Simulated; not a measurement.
**Ir(111) / 3 × (3 Pt(111), 3 Ir(111)) / Ir(111): do interface resistances add?**

Aim: resistance against the number of bilayers, first Ir(111) / 3 × (3 Pt(111), 3 Ir(111)) / Ir(111).

Main program and level: unnamed code; plane-wave DFT, PBE, PAW files; ballistic transport by layer matching (Landauer), zero bias.

**1. Starting point**

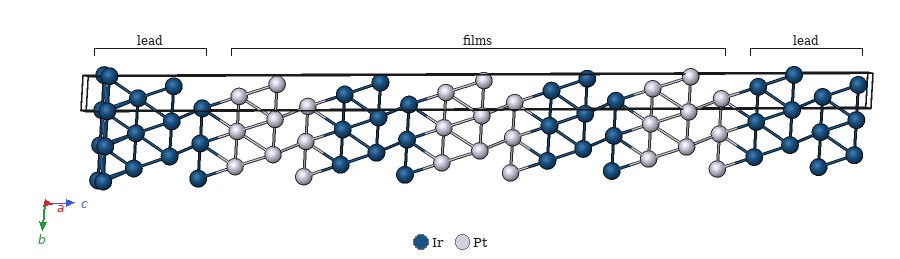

The starting structure, seen from the side, with the c axis across the page (iridium blue, platinum light grey). 1×3×1 cells are drawn. Some periodic images of atoms are drawn too.

The cell holds 23 atoms: 14 Ir and 9 Pt. Its edges and angles: a = 2.715 Å, b = 2.715 Å, c = 52.319 Å, α = 88.5°, β = 91.5°, γ = 120.0°. It derives from Ir and Pt. Regions: lead, 8 atoms (8 Ir); films, 15 atoms (9 Pt and 6 Ir). The structure is stacked along c, and the current runs across the ab planes.

**2. With 3 films**

The film is laid into the lead at the lead's in-plane lattice, and the cell closes on the lead's own image. The mesh across the current, 30×30, is finer than the density's, because channels open and close sharply across the zone. Energies from -1 to 1 eV in steps of 0.036 eV cover the slope of the Fermi function at 300 K, so the program can form a conductance.

Input file input.yaml:

```yaml
crystal:
  lattice:
    - [2.7148657757, 0.0, 0.0]
    - [-1.3574328878, 2.3511427296, 0.0]
    - [-1.3574328878, 0.7837142432, 52.2958617315]
  atoms:
    - { symbol: Ir, position: [0.0070645444, 0.9929354556, 0.0211936332] }
    - { symbol: Ir, position: [0.3545269665, 0.6454730335, 0.0635808996] }
    - { symbol: Ir, position: [0.7019893887, 0.2980106113, 0.105968166] }
    - { symbol: Ir, position: [0.0494518108, 0.9505481892, 0.1483554324] }
    - { symbol: Pt, position: [0.3973789158, 0.6026210842, 0.1921367473] }
    - { symbol: Pt, position: [0.7457707036, 0.2542292964, 0.2373121107] }
    - { symbol: Pt, position: [0.0941624913, 0.9058375087, 0.282487474] }
    - { symbol: Ir, position: [0.4420895963, 0.5579104037, 0.3262687889] }
    - { symbol: Ir, position: [0.7895520184, 0.2104479816, 0.3686560553] }
    - { symbol: Ir, position: [0.1370144406, 0.8629855594, 0.4110433218] }
    - { symbol: Pt, position: [0.4849415455, 0.5150584545, 0.4548246366] }
    - { symbol: Pt, position: [0.8333333333, 0.1666666667, 0.5] }
    - { symbol: Pt, position: [0.1817251211, 0.8182748789, 0.5451753634] }
    - { symbol: Ir, position: [0.5296522261, 0.4703477739, 0.5889566782] }
    - { symbol: Ir, position: [0.8771146482, 0.1228853518, 0.6313439447] }
    - { symbol: Ir, position: [0.2245770704, 0.7754229296, 0.6737312111] }
    - { symbol: Pt, position: [0.5725041753, 0.4274958247, 0.717512526] }
    - { symbol: Pt, position: [0.9208959631, 0.0791040369, 0.7626878893] }
    - { symbol: Pt, position: [0.2692877509, 0.7307122491, 0.8078632527] }
    - { symbol: Ir, position: [0.6172148559, 0.3827851441, 0.8516445676] }
    - { symbol: Ir, position: [0.964677278, 0.035322722, 0.894031834] }
    - { symbol: Ir, position: [0.3121397001, 0.6878602999, 0.9364191004] }
    - { symbol: Ir, position: [0.6596021223, 0.3403978777, 0.9788063668] }
kpoints:
  mp_grid: { grid: [16, 16, 1] }
hamiltonian:
  xc: pbe
scf:
  occupations: { method: fermi_dirac, width: 0.1 }
output:
  transmission: { leads: [[0, 1]], kmesh: [30, 30], e_range: [-1.0, 1.0], de: 0.036 }
  write_potential: true
  write_density: true
  volumetric_format: npy
  elf: true
```

Started as:

```console
$ dft run input.yaml --threads 4 --pin off --max-ram 8192MiB --backend cpu --events-out ev --progress --plain --runs-dir out
```

Numbers of over 12 decimals in the logs are rounded to 6 here.

Output:

```text
Warning: crystal.symmetry: narrowed to the stabiliser of the k-point mesh — unitary ops 12 → 4; excluded 8 operations that carry a point of the 16×16×1 mesh (shift [0, 0, 0]) off the mesh (the run samples exactly the mesh kpoints.mp_grid names, as under crystal.symmetry.detect: false, and its converged state has the mesh's symmetry, not the crystal's; ε∞, the Born charges and the force constants of a linear response (`dielectric:` by the response, `phonons.method: dfpt`) are averaged over those of the crystal's operations that the state keeps within a tolerance, where `mesh_tensors`, `unaveraged_element` or `gamma_mean_max_change_ev_ang2` stands beside them; [rest of the remark cut]
Engine: dft, aarch64-unknown-linux-gnu
Pseudopotentials: kind: paw
Pseudopotential: Ir, paw, valence charge 17, recommended cutoff 420 eV (normal), Ir.paw
Pseudopotential: Pt, paw, valence charge 18, recommended cutoff 420 eV (normal), Pt.paw
Functional definition: PBE
  parameter kappa = 0.804
  parameter beta = 0.066725
  exchange = pbe_x(kappa = kappa, mu = beta*pi^2/3)
  correlation = pbe_c(beta = beta)
Crystal: 23 atoms, lattice volume = 333.806 Å³
Basis set: ecut = 420 eV, 6595 PW (Γ)
Bands: 240, of which v1, the nominal top of the filled ones, is band 200 counted from 1 (199 counted from 0)
Symmetry: 4 space group operations
k-points: 73 of 256
Non-local potential: Ir, projectors of the file, l = 0: 3, l = 1: 2, l = 2: 2, l = 3: 1
Non-local potential: Pt, projectors of the file, l = 0: 3, l = 1: 2, l = 2: 2, l = 3: 1
PAW form: soft (Blöchl's): semilocal exchange-correlation on the pseudo side does not see the compensation charge
PAW one-centre angular grid: Ir, 590 points (default); XC on 64 Gauss nodes
PAW one-centre angular grid: Pt, 590 points (default); XC on 64 Gauss nodes
Initial density: superposition of atomic densities (neutral atoms: chi_scale 0, normalization atom), corrected by the library's trained network
Initial wavefunctions: pseudopotential atomic-orbital guess
Functional: x = pbe(κ = 0.804, μ = 0.219515), c = pbe(β = 0.066725)
SCF iter   1: F=—  HF=-279801.402850 eV  |F-HF|=—  |Δ(HF+E_count)|=         —  Δρ=1.65e-2  dr2=1.06e2  ethr=1.77e-3  ⟨swp⟩=5.0  Hψ=56584  notcnv=0  defer=713
preconditioner: auto → Kerker (q_TF=auto, 2.812 Å⁻¹)  [metal: Δε(μ)=0.013 eV  Ē_g=7.692 eV  σ=0.100 eV  W_gap=0.03  n_scr=130 (ndim 8)  ℏωp=29.9 eV  f_vac=0.000  D(μ)=24.13/eV (n_scr^D=300)]
SCF iter   2: F=—  HF=-279801.283029 eV  |F-HF|=—  |Δ(HF+E_count)|=   1.20e-1  Δρ=8.62e-3  dr2=4.21e1  ethr=1.77e-3  ⟨swp⟩=1.2  Hψ=20190  notcnv=0  defer=667
SCF iter   3: F=—  HF=-279801.204634 eV  |F-HF|=—  |Δ(HF+E_count)|=   7.84e-2  Δρ=1.66e-3  dr2=7.95e-1  ethr=1.77e-3  ⟨swp⟩=1.0  Hψ=16580  notcnv=0  defer=667
SCF iter   4: F=—  HF=-279801.197163 eV  |F-HF|=—  |Δ(HF+E_count)|=   7.47e-3  Δρ=6.07e-4  dr2=2.36e-1  ethr=1.99e-4  ⟨swp⟩=1.0  Hψ=16618  notcnv=0  defer=771
SCF iter   5: F=—  HF=-279801.196641 eV  |F-HF|=—  |Δ(HF+E_count)|=   5.22e-4  Δρ=2.24e-4  dr2=7.51e-3  ethr=5.90e-5  ⟨swp⟩=1.0  Hψ=16626  notcnv=0  defer=771
SCF iter   6: F=—  HF=-279801.196606 eV  |F-HF|=—  |Δ(HF+E_count)|=   3.53e-5  Δρ=3.80e-5  dr2=1.11e-4  ethr=1.88e-6  ⟨swp⟩=1.0  Hψ=17085  notcnv=0  defer=765
SCF iter   7: F=—  HF=-279801.196631 eV  |F-HF|=—  |Δ(HF+E_count)|=   2.50e-5  Δρ=8.17e-6  dr2=3.39e-6  ethr=2.77e-8  ⟨swp⟩=1.0  Hψ=16586  notcnv=0  defer=765
SCF iter   8: F=—  HF=-279801.197058 eV  |F-HF|=—  |Δ(HF+E_count)|=   4.27e-4  Δρ=2.81e-6  dr2=5.91e-7  ethr=8.49e-10  ⟨swp⟩=1.0  Hψ=17320  notcnv=0  defer=789
SCF iter   9: F=—  HF=-279801.197058 eV  |F-HF|=—  |Δ(HF+E_count)|=   8.50e-9  Δρ=8.63e-7  dr2=1.05e-7  ethr=1.48e-10  ⟨swp⟩=1.0  Hψ=16586  notcnv=0  defer=789
SCF iter  10: F=-279801.197058 eV  HF=-279801.197058 eV  |F-HF|=1.15e-8  |Δ(HF+E_count)|=   1.46e-9  Δρ=3.59e-7  dr2=1.18e-8  ethr=2.50e-11  ⟨swp⟩=6.6  Hψ=27403  notcnv=0
SCF 1 converged in 10 iterations: F = -279801.197058 eV  dr2 = 1.18e-8
  greatest PAW one-centre occupation: 1.000 electrons in one spin orbital (limit 2), on the Pt atom at site 18 (counted from 0), in its partial waves of l = 0
transmission: 2218 of 22172 steps passed
transmission: 4436 of 22172 steps passed
[...]
transmission: 22172 of 22172 steps passed
SCF converged after 10 iterations
Free energy (F): -279801.197058 eV
Harris-Foulkes:  -279801.197058 eV  (|F-HF|=1.15e-8)
Internal energy: -279800.334595 eV  (E = F + TS)
E sigma→0 (E₀):  -279800.765827 eV
Entropy (-TS):   -0.862463 eV (-37.498 meV/atom)
Fermi energy:    24.868036 eV
--- Per-component energies (eV) ---
  E_band       = -2311.111732
  E_kinetic    = 14476.678747
  E_local      = -28074.779394  (includes V_loc(G=0)·N_el)
  E_nonlocal   = 2813.764870
  E_hartree    = 10627.140463
  E_xc         = -6115.520263
  E_vxc        = -6937.793344  (∫ρ·V_xc dr)
  E_paw        = -214214.221141  (= ΣΔE_a)
  E_vpaw       = -5843.266285  (= ΣTr[D̂ρ^β])
  E_aug_tail   = 0.002476  (compensation charges beyond the density's cutoff)
  E_ewald      = -59313.400353
  E_smearing   = -0.862463  (= −TS)
  E_closure    = 0.000000  (closes the sum)
  Σ components = -279801.197058   (vs F -279801.197058, Δ=0.00e0)
--- Band table (eV; the first three rows and the last of 73) ---
  k-point 0: bands = [... 196 lower, 23.5912, 23.5913, 23.6204, 23.6205, 23.6311, 23.6312, 23.6572, 23.6572, ... 36 higher]
  k-point 1: bands = [... 196 lower, 23.4158, 23.4399, 23.5545, 23.5753, 23.5915, 23.6339, 23.6671, 23.6683, ... 36 higher]
  k-point 2: bands = [... 196 lower, 23.3000, 23.3387, 23.4886, 23.5183, 23.6096, 23.6301, 23.7150, 23.7380, ... 36 higher]
  k-point 72: bands = [... 196 lower, 25.8382, 25.8386, 25.8874, 25.9172, 25.9581, 25.9652, 26.0531, 26.1018, ... 36 higher]
--- Transmission ---
  basis      : 55 plane waves across, 92 finite elements along
  points     : 241, standing for a mesh of 30 x 30
  filling    : by the input's occupations and mesh, since the crystals that have channels conduct as metals do. If one of these is a semiconductor, that mesh has misplaced its level
  energies   : 56 from -1.000000 to 0.980000 eV about the Fermi level, 0.036000 eV apart; the leads are filled to 0.000000 eV, and channels, transmission and decay are at 0.008000 eV
  crystal 0  : Ir1, at the sites [0, 1], period 2.2167 Å, over 17.73 Å; its Hamiltonian steps by up to 15.3 meV
    offset         : up to 0.0000 Å between an atom of the period and one for which it stands
    filled         : 13.3 meV under the level at which it is neutral
    channels       : 1.575556e0 a spin
    conductance    : 1.9273e15 S/m² at 300 K; may be off by some 0.0 % by where its bands' edges are placed, 6.2 % from the k-mesh, 0.1 % from the distance to neutral
    slowest decay  : 0.0578 /Å at (0.3333, 0.3333)
  junction   : crystal 0 to crystal 0, 0.70 to 50.78 Å
    transmission   : 7.572970e-1 a spin
    conductance    : 9.1472e14 S/m² at 300 K (8.3775e14 on every other point, 9.1279e14 on every other energy)
    error estimate : 0.2 % from the energy spacing and 1.2 % from band edges of the leads and from resonances (wavevectors taken as independent; lower de), 5.6 % from the k-mesh, 21.1 % from the steps of its leads' Hamiltonians or their offsets (lay more layers), 0.3 % from the distance to neutral
    resistance     : 5.7438e-4 Ω µm² beyond half of each lead's own
```

It took 9.6 min on 4 threads of Arm Neoverse V2, shared host; peak memory 4.3 GiB.

Numbers from this step:

| Quantity | Value |
| --- | --- |
| free energy | -279801.1971 eV |
| energy at zero smearing | -279800.7658 eV |
| Fermi energy | 24.87 eV |
| cell area | 6.383 Å² |
| step of the lead's potential | 15.3 meV |
| ballistic conductance of the lead | 1.93e15 S/m² |
| estimated errors of the lead's conductance | 0, 6.2, 0.1 % (band edges, k-mesh, distance from neutral) |
| lead conductance per cell | 1.588 G₀ |
| conductance of the junction | 9.15e14 S/m² |
| junction conductance per cell | 0.7536 G₀ |
| estimated errors of the junction's conductance | 0.2, 1.2, 5.6, 21.1, 0.3 % (energy step, band edges, k-mesh, leads' steps, distance from neutral) |
| area resistance that the stack adds (contact term taken off, spin by spin) | 0.5744 fΩ m² |

Per spin. Transmission, zone mean against energy, zero at the Fermi level:

```csv
energy (eV),"transmission, zone mean"
-1.000,0.832
-0.892,0.820
-0.784,0.907
-0.748,0.915
-0.712,0.905
-0.604,0.896
-0.496,0.804
-0.388,0.758
-0.316,0.779
-0.244,0.796
-0.208,0.761
-0.100,0.747
-0.028,0.771
0.008,0.757
0.116,0.714
0.188,0.662
0.296,0.619
0.404,0.691
0.512,0.644
0.584,0.623
0.692,0.594
0.800,0.516
0.908,0.515
```

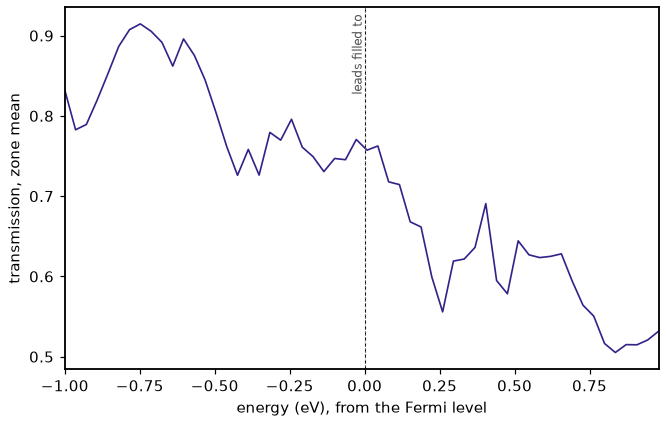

Transmission, zone mean, plotted against energy.

Per spin. Open channels, zone mean, lead against energy, zero at the Fermi level:

```csv
energy (eV),"open channels, zone mean, lead"
-1.000,1.56
-0.784,1.43
-0.604,1.53
-0.388,1.47
-0.208,1.54
0.008,1.58
0.188,1.68
0.404,1.76
0.584,2.03
0.800,1.95
```

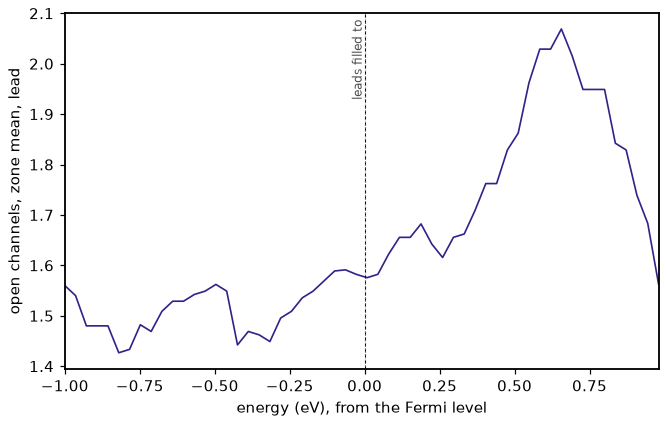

Open channels, zone mean, lead, plotted against energy.

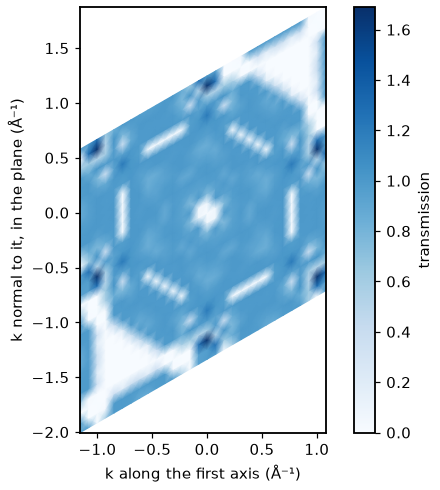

Transmission over k1 and k2. At 0.0080 eV from the Fermi level.

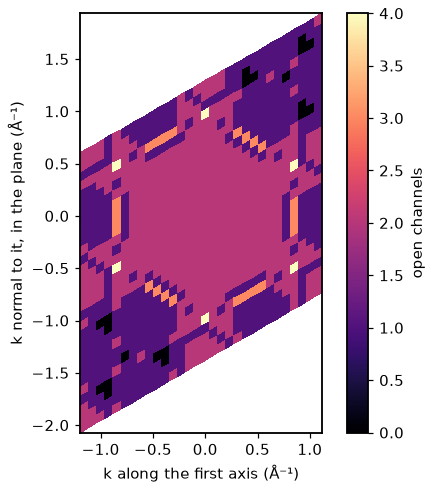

Open channels over k1 and k2. At 0.0080 eV from the Fermi level.

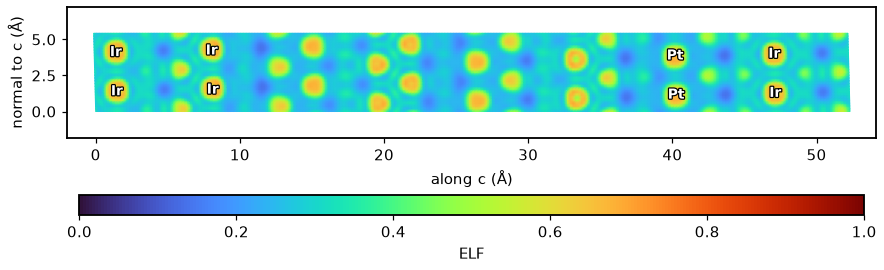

ELF in the ca plane at fractional y = 0.035, with atoms of Ir and Pt within 0.2 Å of it. It is the smooth field of the valence electrons, not physical close to the nuclei. The map starts off the cell's origin, so that atoms lie inside it.

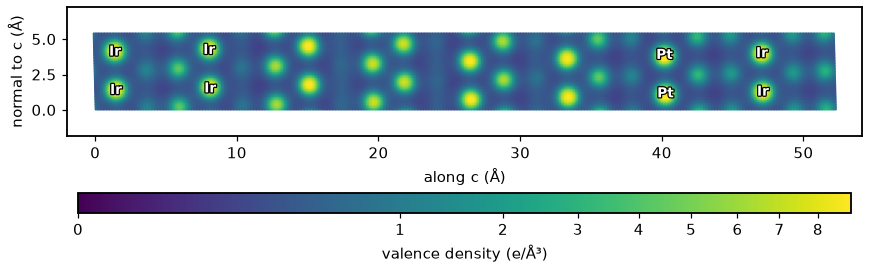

Valence density in the ca plane at fractional y = 0.035, with atoms of Ir and Pt within 0.2 Å of it. It is the smooth field of the valence electrons, not physical close to the nuclei. The map starts off the cell's origin, so that atoms lie inside it. The colour scale is stretched toward low values.

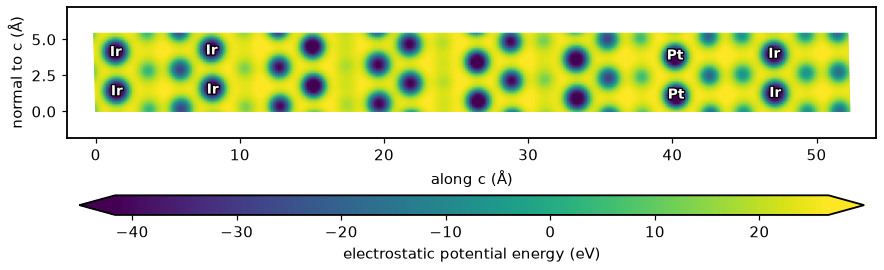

Electrostatic potential energy in the ca plane at fractional y = 0.035, with atoms of Ir and Pt within 0.2 Å of it. With pseudopotentials it is smooth inside the atoms' cores, unlike the true potential. The map starts off the cell's origin, so that atoms lie inside it.

The lead's potential steps by 15 meV from period to period, small in itself. The program estimates the junction's conductance to 5.6 % from the k-mesh, 0.3 % from the leads' distance from neutral and 21 % from their steps; more lead layers would test the latter.

By hand: 1/G − 1/G_lead = 1/0.9147 − 1/1.927 = 0.574 fΩ m² with G in 10¹⁵ S/m².

**3. With 4 films, bilayers 4**

The stack now holds 4 films; the k-mesh follows the cell, and the energies span -0.27 to 0.27 eV.

System of this step: Ir(111) / 4 × (3 Pt(111), 3 Ir(111)) / Ir(111). The cell holds 29 atoms: 17 Ir and 12 Pt. Cell: a = 2.715 Å, b = 2.715 Å, c = 66.052 Å, α = 88.8°, β = 91.2°, γ = 120.0°. It derives from Ir and Pt. Regions: lead, 8 atoms (8 Ir); films, 21 atoms (12 Pt and 9 Ir). The structure is stacked along c, and the current runs across the ab planes.

Input file input.yaml:

```yaml
crystal:
  lattice:
    - [2.7148657757, 0.0, 0.0]
    - [-1.3574328878, 2.3511427296, 0.0]
    - [-1.3574328878, 0.7837142432, 66.0333512694]
  atoms:
    - { symbol: Ir, position: [0.0055948461, 0.9944051539, 0.0167845383] }
    - { symbol: Ir, position: [0.3501178716, 0.6498821284, 0.0503536148] }
    - { symbol: Ir, position: [0.6946408971, 0.3053591029, 0.0839226914] }
    - { symbol: Ir, position: [0.0391639226, 0.9608360774, 0.1174917679] }
    - { symbol: Pt, position: [0.384054959, 0.615945041, 0.152164877] }
    - { symbol: Pt, position: [0.7293140062, 0.2706859938, 0.1879420185] }
    - { symbol: Pt, position: [0.0745730534, 0.9254269466, 0.2237191601] }
    - { symbol: Ir, position: [0.4194640897, 0.5805359103, 0.2583922691] }
    - { symbol: Ir, position: [0.7639871152, 0.2360128848, 0.2919613457] }
    - { symbol: Ir, position: [0.1085101407, 0.8914898593, 0.3255304222] }
    - { symbol: Pt, position: [0.4534011771, 0.5465988229, 0.3602035313] }
    - { symbol: Pt, position: [0.7986602243, 0.2013397757, 0.3959806728] }
    - { symbol: Pt, position: [0.1439192715, 0.8560807285, 0.4317578144] }
    - { symbol: Ir, position: [0.4888103078, 0.5111896922, 0.4664309235] }
    - { symbol: Ir, position: [0.8333333333, 0.1666666667, 0.5] }
    - { symbol: Ir, position: [0.1778563588, 0.8221436412, 0.5335690765] }
    - { symbol: Pt, position: [0.5227473952, 0.4772526048, 0.5682421856] }
    - { symbol: Pt, position: [0.8680064424, 0.1319935576, 0.6040193272] }
    - { symbol: Pt, position: [0.2132654896, 0.7867345104, 0.6397964687] }
    - { symbol: Ir, position: [0.5581565259, 0.4418434741, 0.6744695778] }
    - { symbol: Ir, position: [0.9026795514, 0.0973204486, 0.7080386543] }
    - { symbol: Ir, position: [0.247202577, 0.752797423, 0.7416077309] }
    - { symbol: Pt, position: [0.5920936133, 0.4079063867, 0.7762808399] }
    - { symbol: Pt, position: [0.9373526605, 0.0626473395, 0.8120579815] }
    - { symbol: Pt, position: [0.2826117077, 0.7173882923, 0.847835123] }
    - { symbol: Ir, position: [0.627502744, 0.372497256, 0.8825082321] }
    - { symbol: Ir, position: [0.9720257695, 0.0279742305, 0.9160773086] }
    - { symbol: Ir, position: [0.3165487951, 0.6834512049, 0.9496463852] }
    - { symbol: Ir, position: [0.6610718206, 0.3389281794, 0.9832154617] }
kpoints:
  mp_grid: { grid: [16, 16, 1] }
hamiltonian:
  xc: pbe
scf:
  occupations: { method: fermi_dirac, width: 0.1 }
output:
  transmission:
    leads: [[0, 1]]
    kmesh: [30, 30]
    e_range: [-0.27, 0.27]
    de: 0.036
  write_potential: true
  write_density: true
  volumetric_format: npy
```

Output:

```text
[...]
Crystal: 29 atoms, lattice volume = 421.493 Å³
Basis set: ecut = 420 eV, 8339 PW (Γ)
Bands: 303, of which v1, the nominal top of the filled ones, is band 253 counted from 1 (252 counted from 0)
Symmetry: 4 space group operations
k-points: 73 of 256
[...]
--- Transmission ---
  basis      : 55 plane waves across, 116 finite elements along
  points     : 241, standing for a mesh of 30 x 30
[...]
filled         : 13.1 meV under the level at which it is neutral
    channels       : 1.562222e0 a spin
[...]
slowest decay  : 0.0476 /Å at (0.3333, 0.3333)
  junction   : crystal 0 to crystal 0, 0.70 to 64.51 Å
    transmission   : 7.307009e-1 a spin
[...]
resistance     : 5.9548e-4 Ω µm² beyond half of each lead's own
[key lines of the parts left out:]
SCF converged after 10 iterations
Free energy (F): -353176.080041 eV
Fermi energy:    24.816086 eV
```

Wall time 8.7 min (4 threads); peak memory 6.5 GiB; 31 min of CPU time.

Numbers from this step:

* free energy: -353176.0800 eV
* energy at zero smearing: -353175.5347 eV
* Fermi energy: 24.82 eV
* conductance of the junction: 8.97e14 S/m²
* junction conductance per cell: 0.7393 G₀
* estimated errors of the junction's conductance: 0.3, 2.3, 5.9, 19.1, 0.2 % (energy step, band edges, k-mesh, leads' steps, distance from neutral)
* area resistance that the stack adds (contact term taken off, spin by spin): 0.5955 fΩ m²

Per spin. The transmission, zone mean by energy, zero at the Fermi level:

```csv
energy (eV),"transmission, zone mean"
-0.270,0.792
-0.234,0.752
-0.198,0.730
-0.162,0.731
-0.126,0.729
-0.090,0.736
-0.054,0.737
-0.018,0.757
0.018,0.731
0.054,0.742
0.090,0.699
0.126,0.681
0.162,0.666
0.198,0.626
0.234,0.549
0.270,0.568
```

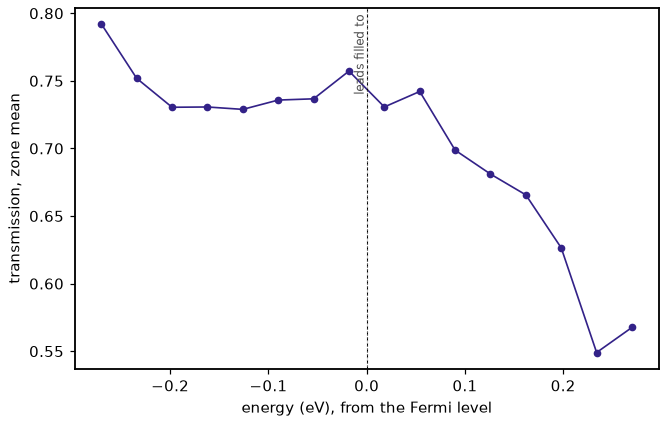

Transmission, zone mean against energy.

The conductance of the junction is 9.0e14 S/m², 1.9 % under the 9.1e14 S/m² of the last finished run, within the error estimates, leads' steps apart, of 5.6 and 5.9 %. The estimate from the leads' steps, 19 %, is larger still.

(Continued in part 2 of 2.)

[Logs are printed without paths, hosts, clocks, repeated set-up lines and the standing remarks that a program may print on its own settings, such as how far it seeks lower states.]

[Hosts, paths, dates, database ids (printed as entryN), source tags and the programs' standing remarks are cut or masked in the printed files.]
